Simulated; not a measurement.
Geometry relaxation, with input and output: Yb$_{3}$Si$_{6}$C (part 1 of 2)

The run: geometry relaxation of Yb$_{3}$Si$_{6}$C (slab, 10 atoms in the cell). Method and program: DFT PBEsol, scalar-relativistic, plane waves, PAW, no spin polarisation.

The input holds or restrains some coordinates. Forces given for the steps count only the free coordinates. It belongs to a series of runs on one base structure; here: C over the place (0/4, 0/4) of the surface cell, its height relaxed.

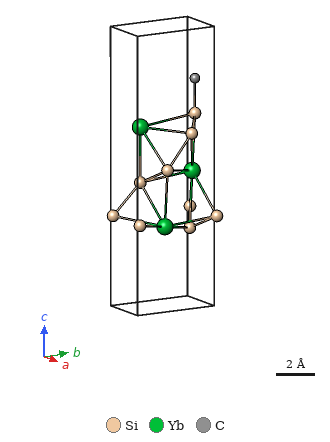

**Figure 1.** The starting structure (ball-and-stick view of the cell of the calculation, with the vacuum cut short, seen slightly off an axis). An atom can appear more than once, as a periodic image.

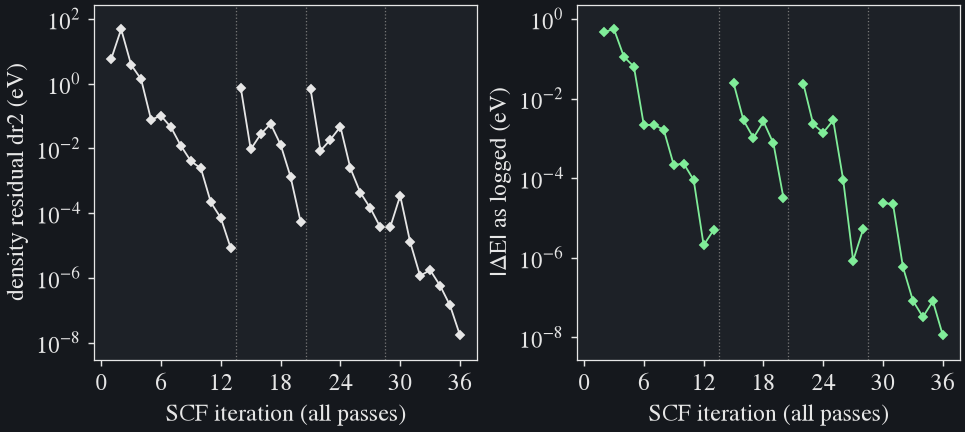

**Figure 2.** Convergence of the self-consistent field: density residual dr2 and size of the energy change against the SCF iteration. The dotted lines part the SCF passes of the relaxation: geometry steps, rejected trials and re-solves on a re-selected basis. The passes take 13, 7, 8 and 8 iterations.

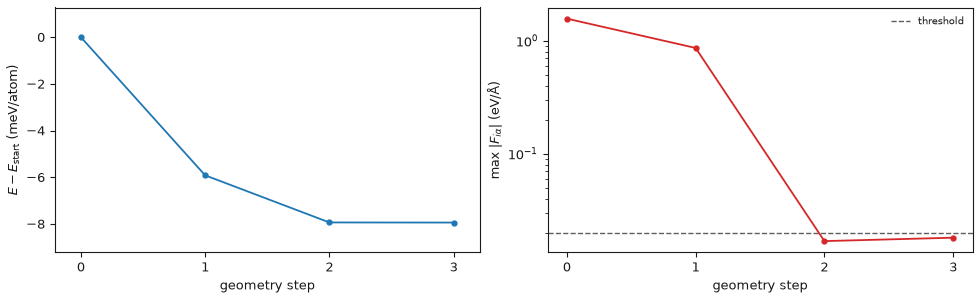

**Figure 3.** Progress of the restrained relaxation, step by step (the first geometry is step 0 here and step 1 in the log).

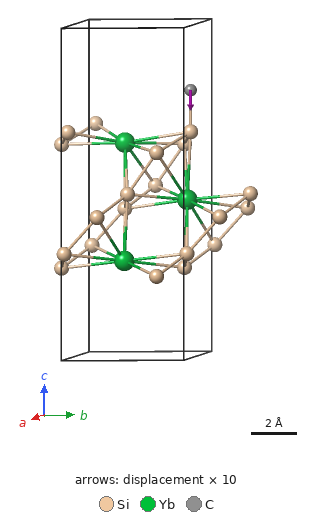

**Figure 4.** The starting structure with the displacements as pink arrows, magnified 10 times (ball-and-stick view of the cell of the calculation, with the vacuum cut short, with bonded neighbours outside it, seen slightly off an axis). The energy falls by 7.9 meV per atom in 3 geometry steps. The largest force component goes from 1.6 to 0.018 eV/Å. The atom that moves furthest is C10 (0.093 Å). Yb and Si stay in place. The cell stays as it was. Distances before and after: Si9–C10 1.880 → 1.787 Å. (Atoms are counted from 1 in the order of the input.)

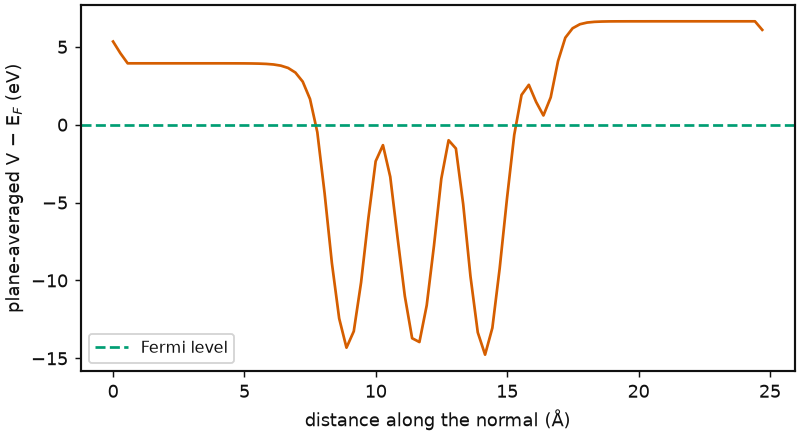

**Figure 5.** Plane average of the electrostatic potential energy of an electron across the cell, from the Fermi level. The vacuum level lies 6.64 eV above the Fermi level on the upper side and 3.94 eV on the lower.

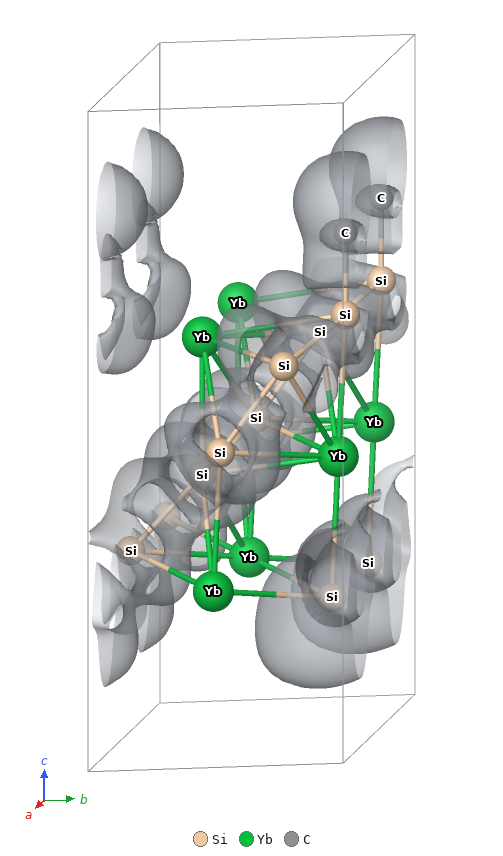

**Figure 6.** Isosurface of the ELF at 0.7 (grey), seen slightly off an axis. Core shells and regions of very low density are left out. Sticks mark near contacts. Values along the shortest contacts: Si–C (1.79 Å): the ELF peaks at about 0.90 between the atoms (a shared electron pair). Si–Si (2.31 Å): the ELF peaks at about 0.85 between the atoms (a covalent bond). Core electrons are frozen (PAW), so the fields are smoothed inside the atomic spheres.

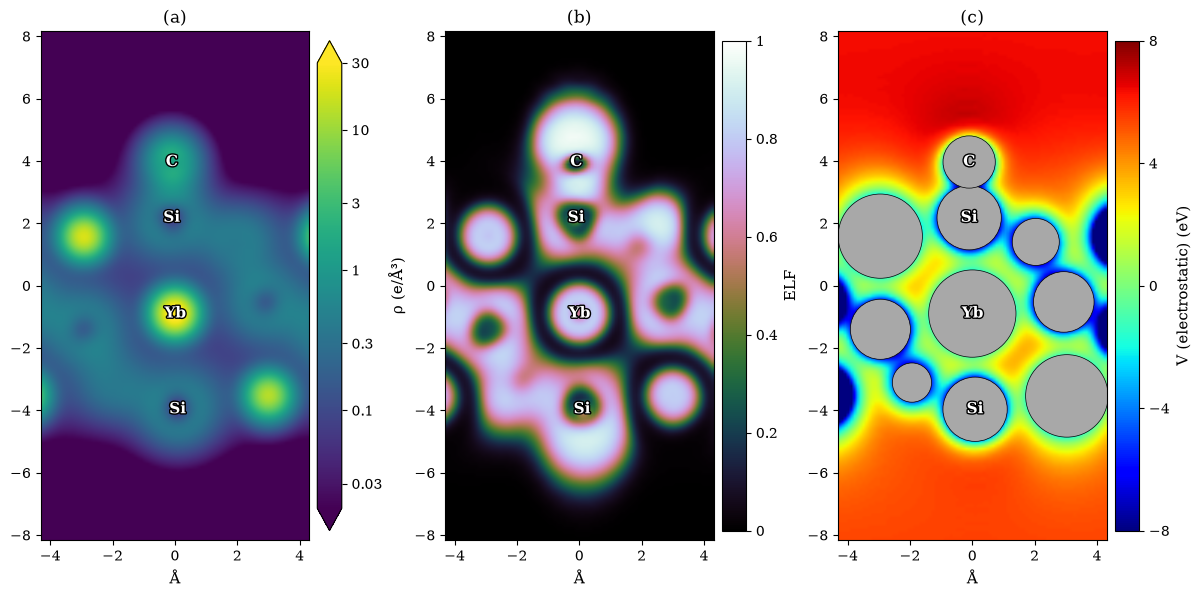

**Figure 7.** (a) valence electron density; (b) ELF; (c) electrostatic potential (local pseudopotential plus Hartree) felt by an electron on the (110) plane of the calculation cell, a cut from vacuum to vacuum. Grey discs, where drawn, cover atomic cores. Atoms in the plane: Si, Yb and C. Si–C (1.79 Å): ρ at the midpoint is about 0.98 e/Å³; the ELF peaks at about 0.90 between the atoms, which marks localised, shared-pair bonding. Yb–Si (3.07 Å): ρ at the midpoint is about 0.18 e/Å³; the ELF peaks at about 0.60 in the valence shell of Si, 1.0 Å from its nucleus, and drops to about 0.10 between the two atoms (a polar contact without a shared pair, in a metal). The density dies away to nearly zero in the vacuum. The strong features right at Yb lie inside the PAW spheres (semicore, d or f shells) and say nothing about bonding.

The input that produced these results follows, with the program's output.

Input:
```yaml
crystal:
  lattice:
    - [4.0029383292, 0.0, 0.0]
    - [-2.0014691646, 5.1530976334, 0.0]
    - [0.0, 0.0, 24.9848329924]
  atoms:
    - { symbol: Si, position: [0.4385693389, 0.8771386777, 0.3402063965] }
    - { symbol: Yb, position: [0.7262832066, 0.4525664132, 0.3573162996] }
    - { symbol: Si, position: [0.0139970743, 0.0279941487, 0.3744262027] }
    - { symbol: Si, position: [0.1648525454, 0.3297050908, 0.442865815] }
    - { symbol: Yb, position: [0.4516631135, 0.903439457, 0.4630169641] }
    - { symbol: Si, position: [0.7408204022, 0.4818931205, 0.4779577639] }
    - { symbol: Si, position: [0.8748090717, 0.7496508861, 0.5549777055] }
    - { symbol: Yb, position: [0.1655192425, 0.3306948472, 0.5623970412] }
    - { symbol: Si, position: [0.4669200393, 0.9338161063, 0.5860481315] }
    - { symbol: C, position: [0.4669200393, 0.9338161063, 0.6612937816] }
basis:
  ecutwfc: 420
kpoints:
  mp_grid: { grid: [8, 6, 1] }
hamiltonian:
  xc: pbesol
scf:
  occupations: { method: gaussian, width: 0.1 }
output:
  forces: true
  eigenvalues: true
  write_density: true
  write_potential: true
  elf: true
  volumetric_format: npy
relax:
  adjacent_minimum: "off"
  f_tol: 0.02
  max_steps: 25
  constraints: [{ sites: [0, 1, 2, 3, 4, 5, 6, 7, 8] }, { site: 9, fix: xy }]
efield:
  axis: 3
  dipole_correction: true
  ramp_width: 0.04
```

Launch command:
```bash
dft run input.yaml --threads 4 --pin off --max-ram 10240MiB --backend cpu --events-out ev --progress --plain --runs-dir out
```

The program's output:
```
Engine: dft, aarch64-unknown-linux-gnu
Pseudopotentials: kind: paw
Pseudopotential: Si, paw, valence charge 4, recommended cutoff 420 eV (normal), Si.paw
Pseudopotential: Yb, paw, valence charge 24, recommended cutoff 420 eV (normal), Yb.paw
Pseudopotential: C, paw, valence charge 4, recommended cutoff 420 eV (normal), C.paw
Functional definition: PBEsol
  exchange = pbesol_x
  correlation = pbesol_c
Crystal: 10 atoms, lattice volume = 515.375 Å³
Basis set: ecut = 420 eV, 10093 PW (Γ), exchange–correlation on 54×80×360 points (8 copies of the dense FFT grid, shifted against one another)
Bands: 60, of which v1, the nominal top of the filled ones, is band 50 counted from 1 (49 counted from 0)
Symmetry: 1 space group operations
Space group: P1 (ITA 1), of the structure as read, at distance tolerance 8.0e-5 Å
k-points: 26 of 48 (time reversal used)
Non-local potential: Si, projectors of the file, l = 0: 2, l = 1: 2, l = 2: 2
Non-local potential: Yb, projectors of the file, l = 0: 3, l = 1: 2, l = 2: 2, l = 3: 3
Non-local potential: C, projectors of the file, l = 0: 2, l = 1: 2, l = 2: 1
PAW form: soft (Blöchl's): semilocal exchange-correlation on the pseudo side does not see the compensation charge
PAW frozen core: Si, regenerated for the run's functional, and the local potential with it (the file was generated under x = pbe(κ = 0.804, μ = 0.2195149727645171), c = pbe(β = 0.06672455060314922))
PAW frozen core: Yb, regenerated for the run's functional, and the local potential with it (the file was generated under x = pbe(κ = 0.804, μ = 0.2195149727645171), c = pbe(β = 0.06672455060314922))
PAW frozen core: C, regenerated for the run's functional, and the local potential with it (the file was generated under x = pbe(κ = 0.804, μ = 0.2195149727645171), c = pbe(β = 0.06672455060314922))
PAW one-centre angular grid: Si, 110 points (default); XC on 64 Gauss nodes
PAW one-centre angular grid: Yb, 590 points (default); XC on 64 Gauss nodes
PAW one-centre angular grid: C, 110 points (default); XC on 64 Gauss nodes
Initial density: superposition of atomic densities (neutral atoms: chi_scale 0, normalization atom), corrected by the library's trained network
Initial wavefunctions: pseudopotential atomic-orbital guess
Functional: x = pbesol(κ = 0.804, μ = 0.12345679012345678), c = pbesol(β = 0.046)
SCF iter   1: F=—  HF=-45002.895898 eV  |F-HF|=—  |Δ(HF+E_count)|=         —  Δρ=1.63e-2  dr2=5.80e0  ethr=1.77e-3  p=-0.303 e·Å  D=-1.06e-1 V/Å  ΔV_dip=2.66 eV  dr2_dipole=1.12e0  V_vac-E_F(+/−)=6.65/3.99 eV  ⟨swp⟩=9.1  Hψ=8094  notcnv=0
efield: sawtooth ramp at fractional position 0.9808 (placed from the atoms, in the widest stretch of the axis that holds none; the zero of the levels goes with the place), width 0.0400; the density the first Hamiltonian is built on has a dipole p = -0.303 e·Å; the dipole correction subtracts the counter field D = -1.06e-1 V/Å, which shifts the + side's vacuum level by +2.66 eV against the − side's; the planar-averaged density in the ramp window peaks in size at 3.5e-6 e/Å³
preconditioner: auto → LDOS  [metal: Δε(μ)=0.013 eV  Ē_g=8.470 eV  σ=0.100 eV  W_gap=0.08  n_scr=78 (ndim 8)  ℏωp=15.9 eV  f_vac=0.587  D(μ)=6.09/eV (n_scr^D=24)  β→1.0]
SCF iter   2: F=—  HF=-45003.366339 eV  |F-HF|=—  |Δ(HF+E_count)|=   4.70e-1  Δρ=8.94e-2  dr2=4.86e1  ethr=1.77e-3  p=-0.287 e·Å  D=-1.01e-1 V/Å  ΔV_dip=2.51 eV  dr2_dipole=5.65e-1  V_vac-E_F(+/−)=6.06/3.54 eV  ⟨swp⟩=3.3  Hψ=2985  notcnv=0  defer=78  recentre
SCF iter   3: F=—  HF=-45002.810926 eV  |F-HF|=—  |Δ(HF+E_count)|=   5.55e-1  Δρ=1.47e-2  dr2=3.83e0  ethr=1.77e-3  p=-0.298 e·Å  D=-1.05e-1 V/Å  ΔV_dip=2.61 eV  dr2_dipole=6.93e-1  V_vac-E_F(+/−)=6.60/3.99 eV  ⟨swp⟩=3.0  Hψ=2709  notcnv=0
SCF iter   4: F=—  HF=-45002.698641 eV  |F-HF|=—  |Δ(HF+E_count)|=   1.12e-1  Δρ=8.72e-3  dr2=1.38e0  ethr=1.77e-3  p=-0.294 e·Å  D=-1.03e-1 V/Å  ΔV_dip=2.58 eV  dr2_dipole=2.25e-1  V_vac-E_F(+/−)=6.53/3.96 eV  ⟨swp⟩=1.9  Hψ=1844  notcnv=0  defer=25
SCF iter   5: F=—  HF=-45002.635236 eV  |F-HF|=—  |Δ(HF+E_count)|=   6.34e-2  Δρ=3.93e-3  dr2=7.79e-2  ethr=1.38e-3  p=-0.285 e·Å  D=-1.00e-1 V/Å  ΔV_dip=2.50 eV  dr2_dipole=2.27e-6  V_vac-E_F(+/−)=6.45/3.95 eV  ⟨swp⟩=2.0  Hψ=1600  notcnv=0  defer=51
SCF iter   6: F=—  HF=-45002.637373 eV  |F-HF|=—  |Δ(HF+E_count)|=   2.14e-3  Δρ=3.94e-3  dr2=1.02e-1  ethr=7.79e-5  p=-0.287 e·Å  D=-1.01e-1 V/Å  ΔV_dip=2.52 eV  dr2_dipole=1.97e-3  V_vac-E_F(+/−)=6.46/3.95 eV  ⟨swp⟩=2.0  Hψ=2069  notcnv=0  defer=71
SCF iter   7: F=—  HF=-45002.635167 eV  |F-HF|=—  |Δ(HF+E_count)|=   2.21e-3  Δρ=2.43e-3  dr2=4.51e-2  ethr=7.79e-5  p=-0.288 e·Å  D=-1.01e-1 V/Å  ΔV_dip=2.53 eV  dr2_dipole=3.80e-5  V_vac-E_F(+/−)=6.48/3.95 eV  ⟨swp⟩=1.2  Hψ=1488  notcnv=0  defer=71
SCF iter   8: F=—  HF=-45002.633535 eV  |F-HF|=—  |Δ(HF+E_count)|=   1.63e-3  Δρ=1.16e-3  dr2=1.20e-2  ethr=4.51e-5  p=-0.289 e·Å  D=-1.02e-1 V/Å  ΔV_dip=2.54 eV  dr2_dipole=1.44e-3  V_vac-E_F(+/−)=6.49/3.95 eV  ⟨swp⟩=1.3  Hψ=1604  notcnv=0  defer=71
SCF iter   9: F=—  HF=-45002.633321 eV  |F-HF|=—  |Δ(HF+E_count)|=   2.14e-4  Δρ=7.61e-4  dr2=4.03e-3  ethr=1.20e-5  p=-0.290 e·Å  D=-1.02e-1 V/Å  ΔV_dip=2.55 eV  dr2_dipole=2.06e-5  V_vac-E_F(+/−)=6.49/3.95 eV  ⟨swp⟩=1.3  Hψ=1721  notcnv=0  defer=73
SCF iter  10: F=—  HF=-45002.633088 eV  |F-HF|=—  |Δ(HF+E_count)|=   2.32e-4  Δρ=5.57e-4  dr2=2.43e-3  ethr=4.03e-6  p=-0.291 e·Å  D=-1.02e-1 V/Å  ΔV_dip=2.56 eV  dr2_dipole=1.06e-4  V_vac-E_F(+/−)=6.50/3.94 eV  ⟨swp⟩=1.4  Hψ=1691  notcnv=0  defer=78
SCF iter  11: F=—  HF=-45002.632999 eV  |F-HF|=—  |Δ(HF+E_count)|=   8.97e-5  Δρ=1.39e-4  dr2=2.15e-4  ethr=2.43e-6  p=-0.291 e·Å  D=-1.02e-1 V/Å  ΔV_dip=2.55 eV  dr2_dipole=3.79e-5  V_vac-E_F(+/−)=6.50/3.94 eV  ⟨swp⟩=1.2  Hψ=1536  notcnv=0  defer=78
SCF iter  12: F=—  HF=-45002.633001 eV  |F-HF|=—  |Δ(HF+E_count)|=   2.07e-6  Δρ=7.96e-5  dr2=7.13e-5  ethr=2.15e-7  p=-0.291 e·Å  D=-1.02e-1 V/Å  ΔV_dip=2.55 eV  dr2_dipole=1.47e-5  V_vac-E_F(+/−)=6.50/3.94 eV  ⟨swp⟩=1.6  Hψ=1604  notcnv=0  defer=78
SCF iter  13: F=-45002.632999 eV  HF=-45002.633006 eV  |F-HF|=6.59e-6  |Δ(HF+E_count)|=   4.99e-6  Δρ=2.87e-5  dr2=8.20e-6  ethr=1.00e-8  p=-0.291 e·Å  D=-1.02e-1 V/Å  ΔV_dip=2.56 eV  dr2_dipole=3.16e-7  V_vac-E_F(+/−)=6.50/3.94 eV  ⟨swp⟩=23.6  Hψ=20764  notcnv=0
SCF 1 converged in 13 iterations: F = -45002.632999 eV  dr2 = 8.20e-6
  Residual-converged pass: ⟨swp⟩=1.1  Hψ=1666  notcnv=0  max |occ|·‖R‖ = 7.0e-9 eV (tolerance 1.0e-8 eV)  dr2=8.20e-6  dr2_onsite=3.82e-6  max |Δocc| = 2.2e-11
  greatest PAW one-centre occupation: 0.997 electrons in one spin orbital (limit 2), on the Yb atom at site 4 (counted from 0), in its partial waves of l = 0
relax step   1: F+E_penalty+E_count = -45002.63299900 eV  Δ(F+E_penalty+E_count) = +0.000e0 eV  max|allowed force component| = 1.570e0 eV/Å  Δτ_max = 0.0000 Å  (13 SCF iters, dr2 threshold 1.00e-5 eV, accepted)
Initial density: handed on by an earlier stage of this run
Initial wavefunctions: those handed on with the density
iter 1 solved again at ethr=7.53e-4 eV; its pass at ethr=3.10e-3 eV (dr2=7.53e-1 eV) is discarded
SCF iter   1: F=—  HF=-45002.716385 eV  |F-HF|=—  |Δ(HF+E_count)|=         —  Δρ=5.29e-3  dr2=7.60e-1  ethr=7.53e-4  p=-0.291 e·Å  D=-1.02e-1 V/Å  ΔV_dip=2.56 eV  dr2_dipole=2.41e-1  V_vac-E_F(+/−)=6.54/3.99 eV  ⟨swp⟩=1.0  Hψ=3896  notcnv=0  defer=70
efield: sawtooth ramp at fractional position 0.9808 (handed on by an earlier solve), width 0.0400; the density the first Hamiltonian is built on has a dipole p = -0.291 e·Å; the dipole correction subtracts the counter field D = -1.02e-1 V/Å, which shifts the + side's vacuum level by +2.56 eV against the − side's; the planar-averaged density in the ramp window peaks in size at 2.3e-7 e/Å³
preconditioner: auto → LDOS  [metal: Δε(μ)=0.028 eV  Ē_g=8.329 eV  σ=0.100 eV  W_gap=0.16  n_scr=78 (ndim 8)  ℏωp=15.9 eV  f_vac=0.588  D(μ)=7.94/eV (n_scr^D=30)  β→1.0]
SCF iter   2: F=—  HF=-45002.691827 eV  |F-HF|=—  |Δ(HF+E_count)|=   2.46e-2  Δρ=1.46e-3  dr2=9.38e-3  ethr=7.53e-4  p=-0.304 e·Å  D=-1.07e-1 V/Å  ΔV_dip=2.67 eV  dr2_dipole=5.15e-4  V_vac-E_F(+/−)=6.61/3.94 eV  ⟨swp⟩=1.5  Hψ=1497  notcnv=0  defer=70
SCF iter   3: F=—  HF=-45002.694654 eV  |F-HF|=—  |Δ(HF+E_count)|=   2.83e-3  Δρ=2.06e-3  dr2=2.74e-2  ethr=9.38e-6  p=-0.301 e·Å  D=-1.06e-1 V/Å  ΔV_dip=2.64 eV  dr2_dipole=3.79e-3  V_vac-E_F(+/−)=6.59/3.95 eV  ⟨swp⟩=3.0  Hψ=2756  notcnv=0  defer=72
SCF iter   4: F=—  HF=-45002.695682 eV  |F-HF|=—  |Δ(HF+E_count)|=   1.03e-3  Δρ=3.18e-3  dr2=5.74e-2  ethr=9.38e-6  p=-0.301 e·Å  D=-1.06e-1 V/Å  ΔV_dip=2.64 eV  dr2_dipole=1.46e-4  V_vac-E_F(+/−)=6.57/3.93 eV  ⟨swp⟩=2.0  Hψ=2864  notcnv=0  defer=72
SCF iter   5: F=—  HF=-45002.693021 eV  |F-HF|=—  |Δ(HF+E_count)|=   2.66e-3  Δρ=1.51e-3  dr2=1.31e-2  ethr=9.38e-6  p=-0.301 e·Å  D=-1.06e-1 V/Å  ΔV_dip=2.64 eV  dr2_dipole=6.59e-5  V_vac-E_F(+/−)=6.58/3.94 eV  ⟨swp⟩=1.1  Hψ=1760  notcnv=0  defer=72
SCF iter   6: F=—  HF=-45002.692270 eV  |F-HF|=—  |Δ(HF+E_count)|=   7.51e-4  Δρ=4.65e-4  dr2=1.33e-3  ethr=9.38e-6  p=-0.301 e·Å  D=-1.06e-1 V/Å  ΔV_dip=2.64 eV  dr2_dipole=2.27e-8  V_vac-E_F(+/−)=6.58/3.94 eV  ⟨swp⟩=1.0  Hψ=1522  notcnv=0  defer=73
SCF iter   7: F=-45002.692185 eV  HF=-45002.692237 eV  |F-HF|=5.24e-5  |Δ(HF+E_count)|=   3.26e-5  Δρ=7.55e-5  dr2=5.50e-5  ethr=1.00e-7  p=-0.301 e·Å  D=-1.06e-1 V/Å  ΔV_dip=2.64 eV  dr2_dipole=5.33e-6  V_vac-E_F(+/−)=6.58/3.94 eV  ⟨swp⟩=24.2  Hψ=22233  notcnv=0
SCF 2 converged in 7 iterations: F = -45002.692185 eV  dr2 = 5.50e-5
relax step   2: F+E_penalty+E_count = -45002.69218461 eV  Δ(F+E_penalty+E_count) = -5.919e-2 eV  max|allowed force component| = 8.630e-1 eV/Å  Δτ_max = 0.0482 Å  (7 SCF iters, dr2 threshold 1.00e-4 eV, accepted)
iter 1 solved again at ethr=6.93e-4 eV; its pass at ethr=3.10e-3 eV (dr2=6.93e-1 eV) is discarded
```

Timing: the PBEsol relaxation behind this (10 atoms in its input) took 2.3 min of wall time on 4 threads of Arm Neoverse V1, with a peak memory of 1.3 GiB. The host was shared, so the time is rough. The program was a development build.
